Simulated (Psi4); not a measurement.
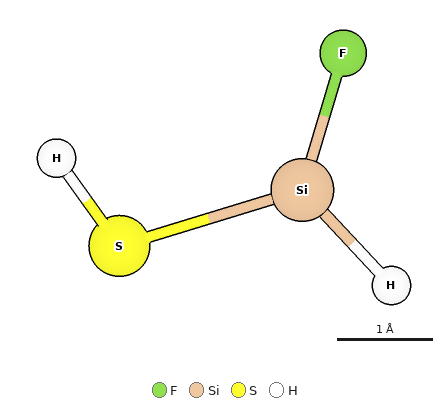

Figure 1. The structure as given in the input (ball-and-stick view, seen on its broad side).

# Energy and gradient calculation of SiH$_{2}$SF

System: SiH$_{2}$SF, multiplicity 2, SMILES F[SiH]S.
Method: PBE0/cc-pVTZ, UKS (Psi4 1.11).

The geometry comes from this level: PBE0-D4/def2-TZVP.

### Output
```
gradient() will perform analytic gradient computation.

   => Loading Basis Set <=

    Name: CC-PVTZ
    Role: ORBITAL
    Keyword: BASIS

         ---------------------------------------------------------
                                   SCF
                              UKS Reference
                        1 Threads,   1525 MiB Core
         ---------------------------------------------------------

  ==> Geometry <==

    Molecular point group: c1
    Full point group: C1

    Geometry (in Angstrom), charge = 0, multiplicity = 2:

       Center              X                  Y                   Z               Mass
    ------------   -----------------  -----------------  -----------------  -----------------
         F           -1.292913981266    -0.520877404589     1.057071991713    18.998403162730
         SI          -0.680013981266    -0.161677404589    -0.380428008287    27.976926534650
         S            1.350086018734     0.444822595411    -0.268928008287    31.972071174400
         H           -0.672413981266    -1.410177404589    -1.192628008287     1.007825032230
         H            1.092086018734     1.605822595411     0.357871991713     1.007825032230

  Running in c1 symmetry.

  Rotational constants: A =      0.75549  B =      0.12863  C =      0.11404 [cm^-1]
  Rotational constants: A =  22648.87382  B =   3856.10209  C =   3418.85291 [MHz]
  Nuclear repulsion =  142.484404698713689

  Charge       = 0
  Multiplicity = 2
  Electrons    = 41
  Nalpha       = 21
  Nbeta        = 20

  ==> Algorithm <==

  SCF Algorithm Type is DF.
  DIIS enabled.
  MOM disabled.
  Fractional occupation disabled.
  Guess Type is SAD.
  Energy threshold   = 1.00e-08
  Density threshold  = 1.00e-08
  Integral threshold = 1.00e-12

  ==> Primary Basis <==

  Basis Set: CC-PVTZ
    Blend: CC-PVTZ
    Number of shells: 46
    Number of basis functions: 126
    Number of Cartesian functions: 143
    Spherical Harmonics?: true
    Max angular momentum: 3

  ==> DFT Potential <==

   => LibXC <=

    Version 7.1.2

   => Composite Functional: PBE0 <=

    PBE0 Hyb-GGA Exchange-Correlation Functional

    Deriv               =              1
    GGA                 =           TRUE
    Meta                =          FALSE

    Exchange Hybrid     =           TRUE
    MP2 Hybrid          =          FALSE

   => Exchange Functionals <=

    0.7500   Perdew, Burke & Ernzerhof

   => Exact (HF) Exchange <=

    0.2500               HF

   => Correlation Functionals <=

    1.0000   Perdew, Burke & Ernzerhof

   => LibXC Density Thresholds  <==

    XC_HYB_GGA_XC_PBEH:  1.00E-15

   => Molecular Quadrature <=

    Radial Scheme          =       TREUTLER
    Pruning Scheme         =           NONE
    Nuclear Scheme         =       TREUTLER

    Blocking Scheme        =         OCTREE
    BS radius alpha        =              1
    Pruning alpha          =              1
    Radial Points          =             75
    Spherical Points       =            302
    Total Points           =         108375
    Total Blocks           =            870
    Max Points             =            256
    Max Functions          =            126
    Weights Tolerance      =       1.00E-15

   => Loading Basis Set <=

    Name: (CC-PVTZ AUX)
    Role: JKFIT
    Keyword: DF_BASIS_SCF

  ==> Integral Setup <==

  DFHelper Memory: AOs need 0.049 GiB; user supplied 0.796 GiB.
  SCF_SUBTYPE=INCORE selected. In-core MEM_DF algorithm will be used.
  Using in-core AOs.

  ==> MemDFJK: Density-Fitted J/K Matrices <==

    J tasked:                   Yes
    K tasked:                   Yes
    wK tasked:                   No
    Memory [MiB]:               815
    Algorithm:                 Core
    Schwarz Cutoff:           1E-12
    Mask sparsity (%):       0.6551
    Fitting Condition:        1E-10

   => Auxiliary Basis Set <=

  Basis Set: (CC-PVTZ AUX)
    Blend: CC-PVTZ-JKFIT
    Number of shells: 119
    Number of basis functions: 381
    Number of Cartesian functions: 456
    Spherical Harmonics?: true
    Max angular momentum: 4

  Cached 100.0% of DFT collocation blocks in 0.322 [GiB].

  Minimum eigenvalue in the overlap matrix is 3.2128129135E-03.
  Reciprocal condition number of the overlap matrix is 6.7966814937E-04.
    Using symmetric orthogonalization.

  ==> Pre-Iterations <==

  SCF Guess: Superposition of Atomic Densities via on-the-fly atomic UHF (no occupation information).

   -------------------------
    Irrep   Nso     Nmo
   -------------------------
     A        126     126
   -------------------------
    Total     126     126
   -------------------------

  ==> Iterations <==

                           Total Energy        Delta E     RMS |[F,P]|

   @DF-UKS iter SAD:  -788.11136273365094   -7.88111e+02   0.00000e+00
   @DF-UKS iter   1:  -788.39684367671964   -2.85481e-01   3.88492e-03 DIIS/ADIIS
   @DF-UKS iter   2:  -788.36495333283676    3.18903e-02   4.81506e-03 DIIS/ADIIS
   @DF-UKS iter   3:  -788.47599574993262   -1.11042e-01   8.82714e-04 DIIS/ADIIS
   @DF-UKS iter   4:  -788.47989940514310   -3.90366e-03   1.41621e-04 DIIS/ADIIS
   @DF-UKS iter   5:  -788.48007331828819   -1.73913e-04   4.57044e-05 DIIS
   @DF-UKS iter   6:  -788.48009515110948   -2.18328e-05   1.47722e-05 DIIS
   @DF-UKS iter   7:  -788.48009755775342   -2.40664e-06   5.41045e-06 DIIS
   @DF-UKS iter   8:  -788.48009798043154   -4.22678e-07   2.97010e-06 DIIS
   @DF-UKS iter   9:  -788.48009802853403   -4.81025e-08   2.04731e-06 DIIS
   @DF-UKS iter  10:  -788.48009805736854   -2.88345e-08   6.14695e-07 DIIS
   @DF-UKS iter  11:  -788.48009806082166   -3.45312e-09   3.77697e-07 DIIS
   @DF-UKS iter  12:  -788.48009806266828   -1.84662e-09   1.56826e-07 DIIS
   @DF-UKS iter  13:  -788.48009806299478   -3.26509e-10   7.93139e-08 DIIS
   @DF-UKS iter  14:  -788.48009806309244   -9.76570e-11   6.50843e-08 DIIS
   @DF-UKS iter  15:  -788.48009806311336   -2.09184e-11   3.16937e-08 DIIS
   @DF-UKS iter  16:  -788.48009806312746   -1.40972e-11   1.31105e-08 DIIS
   @DF-UKS iter  17:  -788.48009806312746    0.00000e+00   1.01168e-08 DIIS
   @DF-UKS iter  18:  -788.48009806312973   -2.27374e-12   4.04993e-09 DIIS
  Energy and wave function converged.

  ==> Post-Iterations <==

   Electrons on quadrature grid:
      Nalpha   =   20.9999990984 ; deviation = -9.016e-07
      Nbeta    =   19.9999982048 ; deviation = -1.795e-06
      Ntotal   =   40.9999973033 ; deviation = -2.697e-06

   @Spin Contamination Metric:   2.611651851E-03
   @S^2 Expected:                7.500000000E-01
   @S^2 Observed:                7.526116519E-01
   @S   Expected:                5.000000000E-01
   @S   Observed:                5.000000000E-01

    Orbital Energies [Eh]
    ---------------------

    Alpha Occupied:

       1A    -89.066683     2A    -66.329981     3A    -24.772294
       4A     -8.026299     5A     -5.962616     6A     -5.960799
       7A     -5.956265     8A     -5.391484     9A     -3.728107
      10A     -3.725406    11A     -3.723400    12A     -1.228780
      13A     -0.773757    14A     -0.574276    15A     -0.487620
      16A     -0.469996    17A     -0.463946    18A     -0.416660
      19A     -0.363891    20A     -0.305863    21A     -0.238108

    Alpha Virtual:

      22A      0.007498    23A      0.008194    24A      0.028597
      25A      0.061892    26A      0.164192    27A      0.168044
      28A      0.187171    29A      0.207035    30A      0.212278
      31A      0.226799    32A      0.241683    33A      0.261029
      34A      0.315929    35A      0.329023    36A      0.343590
      37A      0.374118    38A      0.389478    39A      0.464823
      40A      0.489675    41A      0.515438    42A      0.533473
      43A      0.574668    44A      0.651487    45A      0.741644
      46A      0.776701    47A      0.801295    48A      0.827234
      49A      0.832939    50A      0.863288    51A      0.890959
      52A      0.905196    53A      0.968201    54A      0.979306
      55A      0.996144    56A      1.018318    57A      1.065701
      58A      1.081751    59A      1.169011    60A      1.192325
      61A      1.212479    62A      1.239154    63A      1.261960
      64A      1.290363    65A      1.377350    66A      1.474742
      67A      1.542930    68A      1.598210    69A      1.614781
      70A      1.625866    71A      1.658456    72A      1.716155
      73A      1.763982    74A      1.801697    75A      1.863744
      76A      1.869739    77A      1.935725    78A      1.964076
      79A      1.979242    80A      2.014591    81A      2.082825
      82A      2.168727    83A      2.291086    84A      2.306995
      85A      2.340437    86A      2.469851    87A      2.481168
      88A      2.531171    89A      2.555218    90A      2.694985
      91A      2.846174    92A      3.025793    93A      3.274659
      94A      3.297165    95A      3.318432    96A      3.350839
      97A      3.510420    98A      3.547568    99A      3.627205
     100A      3.664195   101A      3.740053   102A      3.890416
     103A      3.927614   104A      3.966280   105A      3.986213
     106A      4.007739   107A      4.061399   108A      4.314574
     109A      4.676449   110A      4.701788   111A      4.754994
     112A      5.203998   113A      5.493988   114A      6.877515
     115A      6.878796   116A      6.886348   117A      6.899215
     118A      6.908587   119A      6.919570   120A      6.938773
     121A      8.325602   122A      8.346414   123A      8.590473
     124A      8.613577   125A      8.735823   126A     10.955149

    Beta Occupied:

       1A    -89.065962     2A    -66.326727     3A    -24.769769
       4A     -8.025563     5A     -5.962146     6A     -5.958805
       7A     -5.955309     8A     -5.386834     9A     -3.722874
      10A     -3.721120    11A     -3.717710    12A     -1.223094
      13A     -0.768452    14A     -0.561574    15A     -0.477398
      16A     -0.466974    17A     -0.453787    18A     -0.405331
      19A     -0.353132    20A     -0.299476

    Beta Virtual:

      21A     -0.101078    22A      0.011512    23A      0.024560
      24A      0.046672    25A      0.078907    26A      0.176750
      27A      0.182461    28A      0.194940    29A      0.216363
      30A      0.225367    31A      0.235481    32A      0.268700
      33A      0.281664    34A      0.325922    35A      0.344024
      36A      0.347866    37A      0.388198    38A      0.404288
      39A      0.472125    40A      0.504730    41A      0.524075
      42A      0.543797    43A      0.586236    44A      0.656917
      45A      0.749114    46A      0.791890    47A      0.809072
      48A      0.833510    49A      0.840054    50A      0.874909
      51A      0.896235    52A      0.917260    53A      0.984268
      54A      0.998760    55A      1.022980    56A      1.032078
      57A      1.090023    58A      1.092899    59A      1.199576
      60A      1.204212    61A      1.232054    62A      1.249810
      63A      1.277172    64A      1.317316    65A      1.387531
      66A      1.482509    67A      1.545375    68A      1.602070
      69A      1.618084    70A      1.631476    71A      1.663553
      72A      1.722960    73A      1.770800    74A      1.805035
      75A      1.868315    76A      1.875177    77A      1.944466
      78A      1.966752    79A      1.992687    80A      2.021091
      81A      2.086926    82A      2.181056    83A      2.295166
      84A      2.320958    85A      2.351717    86A      2.477670
      87A      2.482996    88A      2.537252    89A      2.558329
      90A      2.699108    91A      2.853696    92A      3.033208
      93A      3.277504    94A      3.300646    95A      3.325619
      96A      3.361118    97A      3.520023    98A      3.553969
      99A      3.629918   100A      3.669748   101A      3.743181
     102A      3.896084   103A      3.938196   104A      3.974944
     105A      3.987922   106A      4.017836   107A      4.065600
     108A      4.316652   109A      4.684279   110A      4.708211
     111A      4.760652   112A      5.209412   113A      5.496205
     114A      6.880273   115A      6.881270   116A      6.890235
     117A      6.902007   118A      6.912985   119A      6.922575
     120A      6.941884   121A      8.330938   122A      8.351794
     123A      8.597738   124A      8.617048   125A      8.741626
     126A     10.958896

    Final Occupation by Irrep:
              A
    DOCC [    20 ]
    SOCC [     1 ]
    NA   [    21 ]
    NB   [    20 ]

  @DF-UKS Final Energy:  -788.48009806312973

   => Energetics <=

    Nuclear Repulsion Energy =            142.4844046987136892
    One-Electron Energy =               -1375.5629415595817591
    Two-Electron Energy =                 488.0408936503422410
    DFT Exchange-Correlation Energy =     -43.4424548526038876
    Empirical Dispersion Energy =           0.0000000000000000
    VV10 Nonlocal Energy =                  0.0000000000000000
    Total Energy =                       -788.4800980631297307

  UHF NO Occupations:
  HONO-2 :   19  A 1.9998185
  HONO-1 :   20  A 1.9990465
  HONO-0 :   21  A 1.0000000
  LUNO+0 :   22  A 0.0009535
  LUNO+1 :   23  A 0.0001815
  LUNO+2 :   24  A 0.0000762
  LUNO+3 :   25  A 0.0000487

Computation Completed

Properties will be evaluated at   0.000000,   0.000000,   0.000000 [a0]

Properties computed using the SCF density matrix

 Multipole Moments:

 ------------------------------------------------------------------------------------
     Multipole            Electronic (a.u.)      Nuclear  (a.u.)        Total (a.u.)
 ------------------------------------------------------------------------------------

 L = 1.  Multiply by 2.5417464519 to convert [e a0] to [Debye]
 Dipole X            :         -1.6465416            1.6339078           -0.0126338
 Dipole Y            :         -0.3657754            0.6829969            0.3172215
 Dipole Z            :          1.5705700           -1.7951422           -0.2245722
 Magnitude           :                                                    0.3888725

 ------------------------------------------------------------------------------------

	total time  =         15 seconds =       0.25 minutes

         ------------------------------------------------------------
                                   SCF GRAD
         ------------------------------------------------------------

  ==> Geometry <==

    Molecular point group: c1
    Full point group: C1

    Geometry (in Angstrom), charge = 0, multiplicity = 2:

       Center              X                  Y                   Z               Mass
    ------------   -----------------  -----------------  -----------------  -----------------
         F           -1.292913981266    -0.520877404589     1.057071991713    18.998403162730
         SI          -0.680013981266    -0.161677404589    -0.380428008287    27.976926534650
         S            1.350086018734     0.444822595411    -0.268928008287    31.972071174400
         H           -0.672413981266    -1.410177404589    -1.192628008287     1.007825032230
         H            1.092086018734     1.605822595411     0.357871991713     1.007825032230

  Nuclear repulsion =  142.484404698713689

  ==> Basis Set <==

  Basis Set: CC-PVTZ
    Blend: CC-PVTZ
    Number of shells: 46
    Number of basis functions: 126
    Number of Cartesian functions: 143
    Spherical Harmonics?: true
    Max angular momentum: 3

  ==> DFJKGrad: Density-Fitted SCF Gradients <==

    Gradient:                    1
    J tasked:                  Yes
    K tasked:                  Yes
    wK tasked:                  No
    Integrals threads:           1
    Memory [MiB]:             1144
    Schwarz Cutoff:          1E-12
    Fitting Condition:       1E-10

   => Auxiliary Basis Set <=

  Basis Set: (CC-PVTZ AUX)
    Blend: CC-PVTZ-JKFIT
    Number of shells: 119
    Number of basis functions: 381
    Number of Cartesian functions: 456
    Spherical Harmonics?: true
    Max angular momentum: 4

  ==> DFT Potential <==

   => LibXC <=

    Version 7.1.2

   => Composite Functional: PBE0 <=

    PBE0 Hyb-GGA Exchange-Correlation Functional

    Deriv               =              1
    GGA                 =           TRUE
    Meta                =          FALSE

    Exchange Hybrid     =           TRUE
    MP2 Hybrid          =          FALSE

   => Exchange Functionals <=

    0.7500   Perdew, Burke & Ernzerhof

   => Exact (HF) Exchange <=

    0.2500               HF

   => Correlation Functionals <=

    1.0000   Perdew, Burke & Ernzerhof

   => LibXC Density Thresholds  <==

    XC_HYB_GGA_XC_PBEH:  1.00E-15

   => Molecular Quadrature <=

    Radial Scheme          =       TREUTLER
    Pruning Scheme         =           NONE
    Nuclear Scheme         =       TREUTLER

    Blocking Scheme        =         OCTREE
    BS radius alpha        =              1
    Pruning alpha          =              1
    Radial Points          =             75
    Spherical Points       =            302
    Total Points           =         108375
    Total Blocks           =            870
    Max Points             =            256
    Max Functions          =            126
    Weights Tolerance      =       1.00E-15

  -Total Gradient:
     Atom            X                  Y                   Z
    ------   -----------------  -----------------  -----------------
       1        0.002433433548     0.001006860241    -0.005331775605
       2        0.000437859217    -0.001113276770     0.004996067904
       3       -0.002637847017    -0.000076708582     0.000188418675
       4        0.000003031202     0.000846420056     0.000640534772
       5       -0.000056833367    -0.000896294362    -0.000467576406

	total time  =          4 seconds =       0.07 minutes
```

### Standard output
```
gradient / Eh bohr^-1
[[ 2.433e-03  1.007e-03 -5.332e-03]
 [ 4.380e-04 -1.113e-03  4.996e-03]
 [-2.638e-03 -7.700e-05  1.880e-04]
 [ 3.000e-06  8.460e-04  6.410e-04]
 [-5.700e-05 -8.960e-04 -4.680e-04]]
energy = -788.4800980631 Eh
```

This output came from the following input.

### The input (job.py)
```python
import psi4

psi4.set_memory('1600 MB')
psi4.set_num_threads(1)
psi4.core.set_output_file('output.dat', False)

geom = psi4.geometry("""
0 2
F     -1.242300    -0.527200     1.134200
Si    -0.629400    -0.168000    -0.303300
S      1.400700     0.438500    -0.191800
H     -0.621800    -1.416500    -1.115500
H      1.142700     1.599500     0.435000
units angstrom
symmetry c1
""")

psi4.set_options({
    'basis': 'cc-pVTZ',
    'reference': 'uks',
    'scf_type': 'df',
    'diis_max_vecs': 4,
})

e, wfn = psi4.gradient("pbe0", molecule=geom, return_wfn=True)
print('gradient / Eh bohr^-1')
print(e.np.round(6))
print(f'energy = {wfn.energy():.10f} Eh')
```

Launch command:
```bash
python job.py
```

### Key numbers

- outcome: converged
- total energy: −788.480098 hartree
- basis functions: 126
- largest force: 0.306 eV/Å
- ⟨S²⟩: 0.753
- dipole moment: 0.99 D
- hardware: 1 thread of Intel Xeon (Sapphire Rapids), 64 GiB of memory available, shared host
- wall time: 21 s
- peak memory: 0.68 GiB
